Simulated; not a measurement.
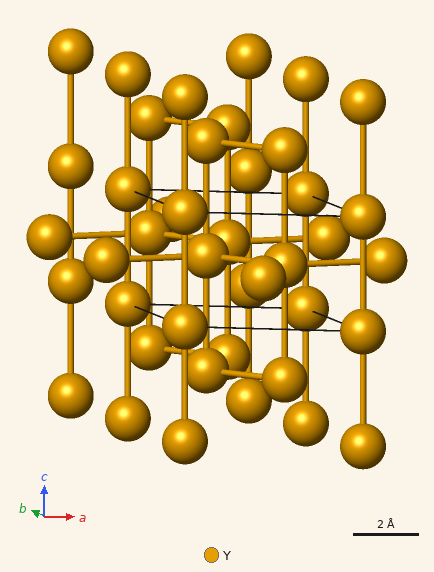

This is the input geometry for a relaxation of solid Y (built on the omega_191 type) (coarse preliminary run). A ball-and-stick model of the cell of the calculation, repeated 1 × 2 × 1 with one cell outlined, seen slightly off an axis.

Case: omega type (P6/mmm, No. 191).

Level of theory: DFT r2SCAN, scalar-relativistic, plane waves, PAW.

Input file:
```yaml
crystal:
  lattice:
    - [5.6494016525, 0.0, 0.0]
    - [-2.8247008263, 4.8925253473, 0.0]
    - [0.0, 0.0, 3.5965023828]
  atoms:
    - { symbol: "Y", position: [0.0, 0.0, 0.0] }
    - { symbol: "Y", position: [0.3333333333, 0.6666666667, 0.5] }
    - { symbol: "Y", position: [0.6666666667, 0.3333333333, 0.5] }
basis:
  ecutwfc: 500
kpoints:
  mp_grid: { grid: [6, 6, 6] }
hamiltonian:
  xc: r2scan
scf:
  occupations: { method: gaussian, width: 0.1 }
  lower_state_search: "off"
output:
  forces: true
  stress: true
  eigenvalues: true
relax:
  adjacent_minimum: "off"
  f_tol: 0.04
  max_steps: 70
  cell: { stress_tol: 0.4 }
```

Predict the outcome.

After 1 accepted move (2 points after the start) the energy has fallen by 1.7 meV per cell of the calculation. All forces vanish by symmetry, so only the cell relaxes. The pressure goes from 0.01 to 0.01 GPa. At 1 point the geometry stayed and the basis and grid were re-selected for the new cell (energy shift of less than 0.05 meV per cell of the calculation at most each time). No atom moves by more than 0.005 Å relative to the cell. The drawn cell changes at constant volume: a = b 5.649 → 5.668 Å (+0.3 %), c 3.597 → 3.573 Å (−0.7 %). Among the contacts that change: Y1–Y1 3.597 → 3.573 Å, Y2–Y3 3.262 → 3.272 Å. The space group stays P6/mmm (No. 191). The run took about 30 core-seconds on a shared host.

The structure at the end:

```
Y
1.0
     5.66759    0.00000    0.00000
    -2.83380    4.90828    0.00000
     0.00000    0.00000    3.57282
Y
3
Direct
  0.00000 0.00000 0.00000
  0.33333 0.66667 0.50000
  0.66667 0.33333 0.50000
```
